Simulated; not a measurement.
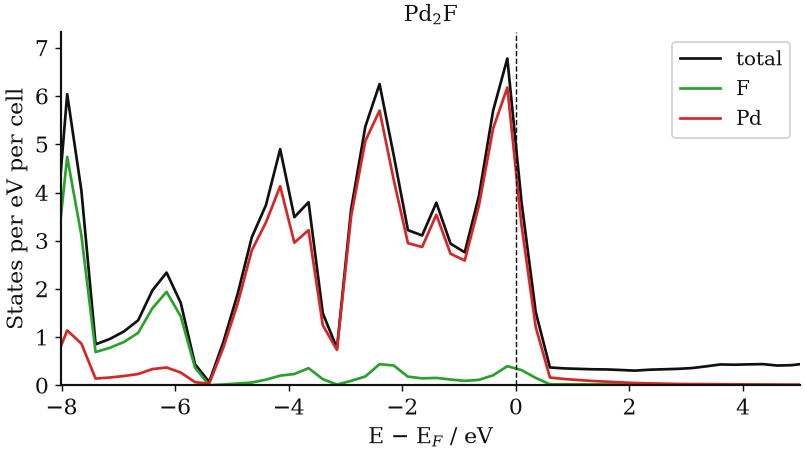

Density of states. Energies are counted from the Fermi level. The partial curves are projected on Löwdin-orthogonalised atomic shells; they sum to less than the total at higher energies, where shells without a projector contribute.

Calculation on Pd2F, space group P-3m1, 3 atoms in the cell, a structure borrowed from another compound.

Method: DFT with r2SCAN, PAW plane waves, no spin polarisation, 14×14×7 k mesh, 500 eV cutoff.

Metal or insulator, and how many states lie at the Fermi level?

Answer. It is a metal. The density of states at the Fermi level isn't well fixed here: it changes fast, and within 0.3 eV it runs from 2 to 6.8 per eV and cell.

The structure was built from a prototype or by substitution, so it need not be a known phase. The electron count is odd and the run has no spin polarisation, so a magnetic state may lie lower. The atoms aren't at rest in this cell (largest force 1.1 eV/Å), so the relaxed material can differ. The cell is at 26 GPa in this functional.

Time and hardware: the run behind this (3 atoms in its input) needed 36 s on one thread (processor not recorded). The program was a development build.
